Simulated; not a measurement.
# Geometry relaxation, with input and output: TiNH₄Cl₂OF (part 1 of 2)

The run: geometry relaxation of TiNH₄Cl₂OF. Method and program: RKS PBE0/def2-SVP.

The input holds or restrains some coordinates. It belongs to a series of runs on one base structure; here: pulled along the bonds that form and break, towards end B.

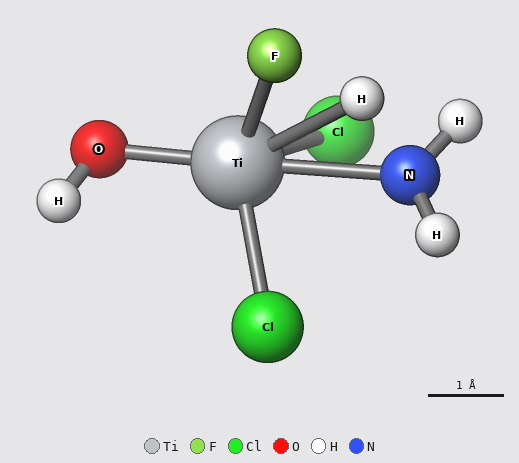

Figure 1. The input geometry (ball-and-stick view, seen at a tilt). Sticks mark near contacts. Bond lengths as drawn: Cl–Ti 2.37 Å, F–Ti 2.18 Å, H–N 1.06 Å, H–O 1.01 Å, H–Ti 2.29 Å, N–Ti 2.36 Å and O–Ti 1.92 Å.

**Input file**
```yaml
crystal:
  periodic: [false, false, false]
  atoms:
    - { symbol: Ti, position_ang: [0.0, 0.0, 0.0] }
    - { symbol: F, position_ang: [0.0, 0.0, 2.18] }
    - { symbol: Cl, position_ang: [2.2349, 0.0, -0.7892] }
    - { symbol: O, position_ang: [-0.9043, 1.5667, -0.6394] }
    - { symbol: H, position_ang: [-1.8621, 1.336, -0.8617] }
    - { symbol: Cl, position_ang: [-1.1163, -1.9339, -0.7892] }
    - { symbol: "N", position_ang: [1.2317, -1.8705, 0.7442] }
    - { symbol: H, position_ang: [0.7926, -2.8351, 0.7273] }
    - { symbol: H, position_ang: [2.2241, -1.746, 1.0953] }
    - { symbol: H, position_ang: [0.7126, -1.0821, 1.8836] }
basis:
  gaussian: { orbitals: def2-SVP }
hamiltonian:
  xc: pbe0
relax:
  f_tol: 0.15
  max_steps: 25
  restrain:
    - { distance: [0, 6], at: 2.06, k: 30.0 }
    - { distance: [9, 1], at: 0.92, k: 30.0 }
    - { distance: [0, 1], at: 3.03, k: 30.0 }
    - { distance: [9, 6], at: 2.26, k: 30.0 }
```

Hardware: 4 threads of Intel Xeon (Granite Rapids), 32 GiB of memory available, shared host.

Launch command:
```bash
dft run input.yaml --threads 4 --pin off --max-ram 5120MiB --backend cpu --events-out ev --progress --plain --runs-dir out
```

**Log**
```
The last accepted step is kept in [file] (removed where the run ends without a failure and the disk answers)
Engine: dft, x86_64-unknown-linux-gnu
Functional definition: PBE0
  parameter a = 0.25
  parameter kappa = 0.804
  parameter beta = 0.06672455060314922
  exchange = (1 - a)*pbe_x(kappa = kappa, mu = beta*pi^2/3) + a*exact_x
  correlation = pbe_c(beta = beta)
1404 factors; integrals over basis functions are off by at most 4.4e-4 eV
mean field evaluation 1: about -54430.5215 eV, gradient 8.3e1 eV
mean field evaluation 2: about -53846.2686 eV, gradient 4.2e2 eV
mean field evaluation 4: about -54424.8931 eV, gradient 1.1e2 eV
mean field evaluation 8: about -54446.9660 eV, gradient 2.0e0 eV
mean field evaluation 16: about -54447.0358 eV, gradient 7.9e-3 eV
mean field -54447.03577681 eV, -2000.8916592714 hartree, gradient 3.7e-5 eV, S^2 0.000000; 0 other end points of the search recorded, 0 dependent functions left out
the calculation of the forces begins
reference -54447.03585409 eV, -2000.8916621114 hartree; 42, 42 occupied and 87, 87 virtual orbitals, 1404 factors
relax step   1: F+E_penalty+E_count = -54447.03577681 eV  Δ(F+E_penalty+E_count) = +0.000e0 eV  max|allowed force component| = 4.163e0 eV/Å  E_restraint = 23.83342814 eV  max|allowed force component, restraints' pulls added| = 2.246e1 eV/Å  Δτ_max = 0.0000 Å  (38 SCF iters, accepted)
  distance Ti 0 - N 6 = 2.3600 Å
  distance H 9 - F 1 = 1.3291 Å
  distance Ti 0 - F 1 = 2.1800 Å
  distance H 9 - N 6 = 1.4796 Å
these checks for a lower state are left out or cut short: starts, cluster_reference, orbital_swaps, neighbouring_geometries, increment
1404 factors; integrals over basis functions are off by at most 4.8e-4 eV
mean field evaluation 32: about -54446.7727 eV, gradient 1.4e-5 eV
mean field -54446.77268762 eV, -2000.8819909220 hartree, gradient 1.4e-5 eV, S^2 0.000000; 0 other end points of the search recorded, 0 dependent functions left out
[... from here on the field's lines of each further geometry are left out, up to the last ...]
relax step   2: F+E_penalty+E_count = -54446.77268762 eV  Δ(F+E_penalty+E_count) = +2.631e-1 eV  max|allowed force component| = 3.116e0 eV/Å  E_restraint = 9.59020399 eV  max|allowed force component, restraints' pulls added| = 1.456e1 eV/Å  Δτ_max = 0.1947 Å  (49 SCF iters, accepted)
relax step   3: F+E_penalty+E_count = -54447.06643129 eV  Δ(F+E_penalty+E_count) = -2.937e-1 eV  max|allowed force component| = 2.925e0 eV/Å  E_restraint = 2.34051281 eV  max|allowed force component, restraints' pulls added| = 7.570e0 eV/Å  Δτ_max = 0.1948 Å  (48 SCF iters, accepted)
relax step   4: F+E_penalty+E_count = -54447.87196404 eV  Δ(F+E_penalty+E_count) = -8.055e-1 eV  max|allowed force component| = 2.384e0 eV/Å  E_restraint = 0.07018246 eV  max|allowed force component, restraints' pulls added| = 2.384e0 eV/Å  Δτ_max = 0.1941 Å  (45 SCF iters, accepted)
relax step   5: F+E_penalty+E_count = -54448.60457110 eV  Δ(F+E_penalty+E_count) = -7.326e-1 eV  max|allowed force component| = 1.308e0 eV/Å  E_restraint = 0.04398427 eV  max|allowed force component, restraints' pulls added| = 1.543e0 eV/Å  Δτ_max = 0.1949 Å  (45 SCF iters, accepted)
relax step   6: F+E_penalty+E_count = -54448.94245044 eV  Δ(F+E_penalty+E_count) = -3.379e-1 eV  max|allowed force component| = 1.309e0 eV/Å  E_restraint = 0.04673220 eV  max|allowed force component, restraints' pulls added| = 7.844e-1 eV/Å  Δτ_max = 0.1949 Å  (43 SCF iters, accepted)
relax step   7: F+E_penalty+E_count = -54449.16323485 eV  Δ(F+E_penalty+E_count) = -2.208e-1 eV  max|allowed force component| = 1.528e0 eV/Å  E_restraint = 0.05118374 eV  max|allowed force component, restraints' pulls added| = 3.853e-1 eV/Å  Δτ_max = 0.1950 Å  (44 SCF iters, accepted)
relax step   8: F+E_penalty+E_count = -54449.31583910 eV  Δ(F+E_penalty+E_count) = -1.526e-1 eV  max|allowed force component| = 1.686e0 eV/Å  E_restraint = 0.06210725 eV  max|allowed force component, restraints' pulls added| = 3.690e-1 eV/Å  Δτ_max = 0.1907 Å  (43 SCF iters, accepted)
relax step   9: F+E_penalty+E_count = -54449.40118834 eV  Δ(F+E_penalty+E_count) = -8.535e-2 eV  max|allowed force component| = 1.448e0 eV/Å  E_restraint = 0.05298197 eV  max|allowed force component, restraints' pulls added| = 3.045e-1 eV/Å  Δτ_max = 0.1996 Å  (37 SCF iters, accepted)
relax step  10: F+E_penalty+E_count = -54449.46045506 eV  Δ(F+E_penalty+E_count) = -5.927e-2 eV  max|allowed force component| = 1.519e0 eV/Å  E_restraint = 0.05262178 eV  max|allowed force component, restraints' pulls added| = 1.519e0 eV/Å  Δτ_max = 0.1950 Å  (37 SCF iters, accepted)
relax step  11: F+E_penalty+E_count = -54449.58069525 eV  Δ(F+E_penalty+E_count) = -1.202e-1 eV  max|allowed force component| = 1.503e0 eV/Å  E_restraint = 0.05417193 eV  max|allowed force component, restraints' pulls added| = 4.436e-1 eV/Å  Δτ_max = 0.1997 Å  (42 SCF iters, accepted)
relax step  12: F+E_penalty+E_count = -54449.66462290 eV  Δ(F+E_penalty+E_count) = -8.393e-2 eV  max|allowed force component| = 1.465e0 eV/Å  E_restraint = 0.06138966 eV  max|allowed force component, restraints' pulls added| = 3.857e-1 eV/Å  Δτ_max = 0.1993 Å  (35 SCF iters, accepted)
relax step  13: F+E_penalty+E_count = -54449.69470258 eV  Δ(F+E_penalty+E_count) = -3.008e-2 eV  max|allowed force component| = 1.673e0 eV/Å  E_restraint = 0.06507311 eV  max|allowed force component, restraints' pulls added| = 1.673e0 eV/Å  Δτ_max = 0.1947 Å  (35 SCF iters, accepted)
relax step  14: F+E_penalty+E_count = -54449.81073223 eV  Δ(F+E_penalty+E_count) = -1.160e-1 eV  max|allowed force component| = 1.701e0 eV/Å  E_restraint = 0.06193343 eV  max|allowed force component, restraints' pulls added| = 4.253e-1 eV/Å  Δτ_max = 0.1998 Å  (41 SCF iters, accepted)
relax step  15: F+E_penalty+E_count = -54449.85871133 eV  Δ(F+E_penalty+E_count) = -4.798e-2 eV  max|allowed force component| = 1.643e0 eV/Å  E_restraint = 0.06270231 eV  max|allowed force component, restraints' pulls added| = 2.057e-1 eV/Å  Δτ_max = 0.0850 Å  (35 SCF iters, accepted)
relax step  16: F+E_penalty+E_count = -54449.84543050 eV  Δ(F+E_penalty+E_count) = +1.328e-2 eV  max|allowed force component| = 1.747e0 eV/Å  E_restraint = 0.08670404 eV  max|allowed force component, restraints' pulls added| = 2.551e0 eV/Å  Δτ_max = 0.1949 Å  (41 SCF iters, rejected (line search))
relax step  17: F+E_penalty+E_count = -54449.90071219 eV  Δ(F+E_penalty+E_count) = -4.200e-2 eV  max|allowed force component| = 1.526e0 eV/Å  E_restraint = 0.06200626 eV  max|allowed force component, restraints' pulls added| = 1.583e-1 eV/Å  Δτ_max = 0.0975 Å  (35 SCF iters, accepted)
relax step  18: F+E_penalty+E_count = -54449.92909601 eV  Δ(F+E_penalty+E_count) = -2.838e-2 eV  max|allowed force component| = 1.384e0 eV/Å  E_restraint = 0.06430126 eV  max|allowed force component, restraints' pulls added| = 5.155e-1 eV/Å  Δτ_max = 0.0974 Å  (35 SCF iters, accepted)
relax step  19: F+E_penalty+E_count = -54449.94604591 eV  Δ(F+E_penalty+E_count) = -1.695e-2 eV  max|allowed force component| = 1.630e0 eV/Å  E_restraint = 0.06125064 eV  max|allowed force component, restraints' pulls added| = 1.704e-1 eV/Å  Δτ_max = 0.1319 Å  (35 SCF iters, accepted)
relax step  20: F+E_penalty+E_count = -54449.92915254 eV  Δ(F+E_penalty+E_count) = +1.689e-2 eV  max|allowed force component| = 1.372e0 eV/Å  E_restraint = 0.07816927 eV  max|allowed force component, restraints' pulls added| = 1.786e0 eV/Å  Δτ_max = 0.1973 Å  (35 SCF iters, rejected (line search))
relax step  21: F+E_penalty+E_count = -54449.95117705 eV  Δ(F+E_penalty+E_count) = -5.131e-3 eV  max|allowed force component| = 1.512e0 eV/Å  E_restraint = 0.06411245 eV  max|allowed force component, restraints' pulls added| = 1.717e-1 eV/Å  Δτ_max = 0.0647 Å  (36 SCF iters, accepted)
relax step  22: F+E_penalty+E_count = -54449.94889754 eV  Δ(F+E_penalty+E_count) = +2.280e-3 eV  max|allowed force component| = 1.356e0 eV/Å  E_restraint = 0.06741543 eV  max|allowed force component, restraints' pulls added| = 7.584e-1 eV/Å  Δτ_max = 0.0971 Å  (36 SCF iters, rejected (line search))
the calculation of the forces begins
reference -54449.95449465 eV, -2000.9989201738 hartree; 42, 42 occupied and 87, 87 virtual orbitals, 1404 factors
relax step  23: F+E_penalty+E_count = -54449.95441764 eV  Δ(F+E_penalty+E_count) = -3.241e-3 eV  max|allowed force component| = 1.532e0 eV/Å  E_restraint = 0.06447641 eV  max|allowed force component, restraints' pulls added| = 8.331e-3 eV/Å  Δτ_max = 0.0426 Å  (36 SCF iters, accepted)
  distance Ti 0 - N 6 = 1.9970 Å
  distance H 9 - F 1 = 0.9294 Å
  distance Ti 0 - F 1 = 3.0368 Å
  distance H 9 - N 6 = 2.2461 Å
1404 factors; integrals over basis functions are off by at most 9.5e-4 eV
mean field evaluation 192: about -54098.9738 eV, gradient 4.2e2 eV
```

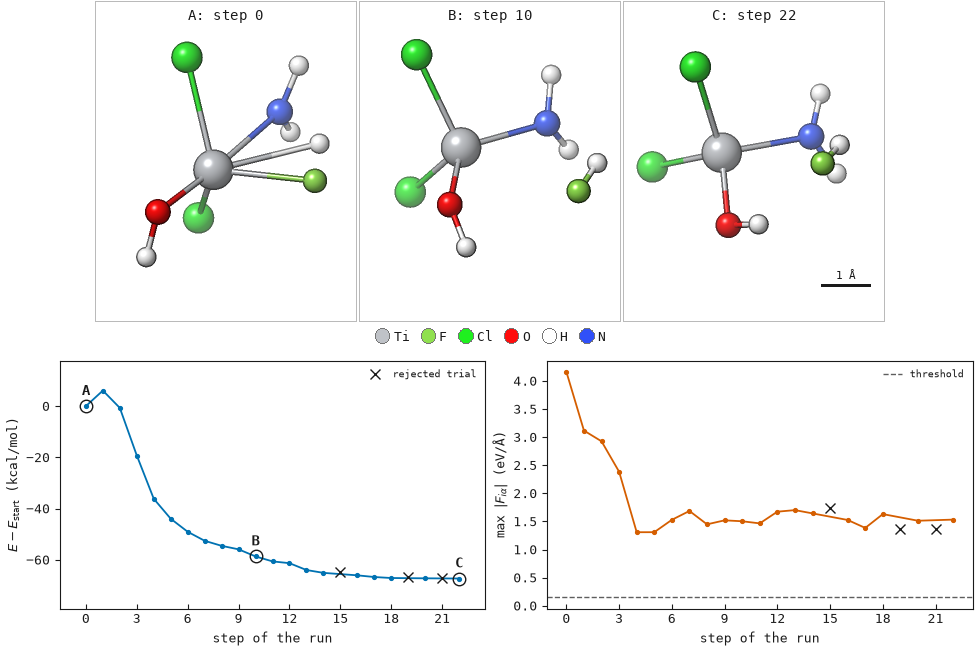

Figure 2. Frames of the restrained relaxation (ball-and-stick view, seen at a tilt) above the curves, on which the letters mark them (the first geometry is step 0 here and step 1 in the log).

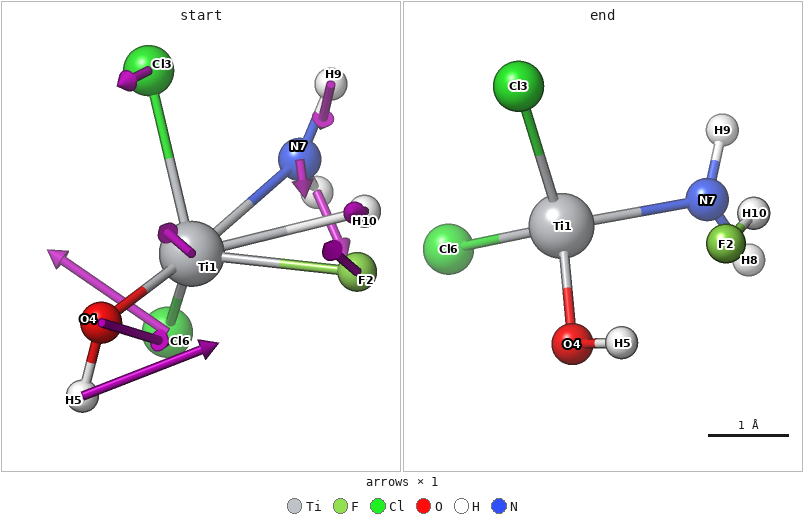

Figure 3. Before (left) and after (right) the restrained relaxation, at one scale (ball-and-stick view, seen at a tilt). The pink arrows give the displacements, at true length. The atom that moves furthest after the best rigid fit is Cl6 (1.87 Å). By element the largest moves are Cl 1.87 Å, H 1.85 Å, O 1.48 Å, F 0.99 Å, Ti 0.95 Å, N 0.51 Å. Among the contacts that change: Ti1–F2 2.180 → 3.037 Å, Ti1–H10 2.286 → 2.818 Å, F2–H10 1.329 → 0.929 Å, Ti1–N7 2.360 → 1.997 Å. New bonds form: F2–H10 (1.33 → 0.93 Å). Bonds break: Ti1–F2 (2.18 → 3.04 Å). Among the angles that change: O4–Ti1–N7 176.6° → 104.8°, Cl3–Ti1–N7 67.2° → 106.9°, Cl6–Ti1–N7 72.8° → 110.3°. After 22 geometry steps the energy has fallen by 67.3 kcal/mol. Largest force component: 4.2 eV/Å at the start, 1.5 eV/Å at the end. The line search rejected the trial steps at points 15, 19, 21 (counted from 0) and went back. (Atoms are counted from 1 in the order of the input.)

```
mean field -54449.95441764 eV, -2000.9989173436 hartree, gradient 1.3e-5 eV, S^2 0.000000; 1 other end points of the search recorded, 0 dependent functions left out
the calculation of the forces begins
reference -54449.95449465 eV, -2000.9989201738 hartree; 42, 42 occupied and 87, 87 virtual orbitals, 1404 factors
Total energy: -54449.95449465 eV, -2000.9989201738 hartree
Atom 0 at     0.267060    -0.604244    -0.641373 Å, force     0.494323    -1.288406     1.202024 eV/Å
Atom 1 at     0.287146     0.835089     2.032614 Å, force    -0.121137     0.351701     0.173749 eV/Å
Atom 2 at     1.954899     0.750676    -0.963029 Å, force     0.001217     0.006033    -0.001388 eV/Å
Atom 3 at    -1.191764     0.154158    -0.067989 Å, force     0.008331    -0.006832    -0.001713 eV/Å
Atom 4 at    -1.101663     0.676565     0.751512 Å, force    -0.000299     0.000303     0.004085 eV/Å
Atom 5 at    -0.190732    -1.718911    -2.467342 Å, force     0.003540    -0.000399    -0.001294 eV/Å
Atom 6 at     0.798640    -1.855899     0.821073 Å, force    -0.519136     1.532366    -1.151287 eV/Å
Atom 7 at     0.100996    -2.456386     1.257900 Å, force    -0.005390     0.004798     0.003301 eV/Å
Atom 8 at     1.687163    -2.350256     0.751433 Å, force    -0.002740    -0.000508    -0.003046 eV/Å
Atom 9 at     0.701456     0.004309     2.076100 Å, force     0.141290    -0.599058    -0.224432 eV/Å
Dipole moment:     0.064710    -0.380928     0.564734 e Å
```

**Trajectory as extended XYZ (Å, eV, eV/Å), 23 frames, from step=1 to step=23**
```
10
Properties=species:S:1:pos:R:3:forces:R:3 step=1 energy=-54447.03578
Ti    0.0000    0.0000    0.0000    1.6969  -1.3557   0.2028
F     0.0000    0.0000    2.1800    0.2914  -0.3027  -2.5844
Cl    2.2349    0.0000   -0.7892   -1.7550   1.4843  -0.1130
O    -0.9043    1.5667   -0.6394   -0.4289  -3.4110   0.7630
H    -1.8621    1.3360   -0.8617    1.5844   0.6855   0.2755
Cl   -1.1163   -1.9339   -0.7892    0.0867   2.0701   0.2660
N     1.2317   -1.8705    0.7442   -1.5461   1.9365   4.1626
H     0.7926   -2.8351    0.7273    1.0613   1.3791   0.3253
H     2.2241   -1.7460    1.0953   -1.3096  -0.9390  -1.0811
H     0.7126   -1.0821    1.8836    0.3189  -1.5471  -2.2167
10
Properties=species:S:1:pos:R:3:forces:R:3 step=2 energy=-54446.77269
Ti    0.0641   -0.0836   -0.1572    1.5019  -1.4215   0.6211
F     0.0296   -0.0430    2.3380    1.3708  -2.0036  -2.0942
Cl    2.2247    0.0232   -0.8001   -0.9968   1.5689  -0.5748
O    -0.8961    1.5179   -0.6282    0.0521  -3.1162   0.4909
H    -1.8492    1.3409   -0.8593    1.1781   0.4852   0.2836
Cl   -1.1215   -1.9145   -0.7928   -0.2065   1.4892  -0.1764
N     1.2346   -1.8652    0.6372   -1.0239   1.1500   2.7918
H     0.8016   -2.8204    0.7282    0.7679   1.1701   0.1204
H     2.2010   -1.7564    1.0746   -1.4974  -0.6473  -1.0685
H     0.6243   -0.9638    2.0105   -1.1462   1.3251  -0.3940
10
Properties=species:S:1:pos:R:3:forces:R:3 step=3 energy=-54447.06643
Ti    0.1226   -0.1620   -0.2775    0.7684  -0.8804   0.7526
F     0.0573   -0.0890    2.4617    0.1154  -0.0840  -0.7494
Cl    2.2196    0.0500   -0.8160    0.0944   1.6536  -0.9548
O    -0.8856    1.4677   -0.6218    0.5342  -2.9254   0.4407
H    -1.8360    1.3459   -0.8544    0.8640   0.2869   0.2602
Cl   -1.1294   -1.8984   -0.8015   -0.6229   0.7124  -0.5265
N     1.2377   -1.8665    0.5337   -0.4790   0.6956   2.2807
H     0.8090   -2.8049    0.7273    0.4531   1.0693  -0.0402
H     2.1733   -1.7626    1.0565   -1.6685  -0.3940  -1.2543
H     0.5448   -0.8451    2.1430   -0.0591  -0.1340  -0.2090
```

The PBE0/def2-SVP relaxation behind this (10 atoms in its input) took 43 s of wall time on 4 threads of Intel Xeon 6975P-C (Granite Rapids). The machine was shared, and the program was a development build.
